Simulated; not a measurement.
# Atomic motion in the optical modes of Mo₂N

A single layer of Mo₂N with a hexagonal cell, 2.8 Å from its lowest to its highest nuclei, a = 2.801 Å in the plane. The arrows show how the atoms move in two of the vibrations at the zone centre; half a period later all arrows turn round. Modes computed with PBE by linear response (a plane-wave cutoff of 420 eV and 18 × 18 × 1 k-points).

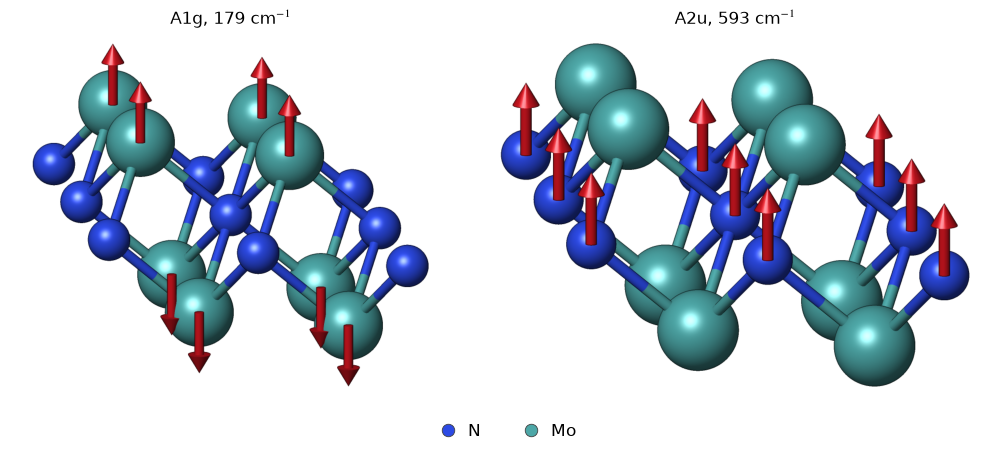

- The A1g mode at 179 cm⁻¹: only Mo atoms move.
- The A2u mode at 593 cm⁻¹: N has 93 % of the kinetic energy.

The run (DFPT phonons, PBE, Mo2N, 3 atoms, k-mesh 18×18×1, cutoff 420 eV) took 91 s on 4 threads of Arm Neoverse V1, shared host.
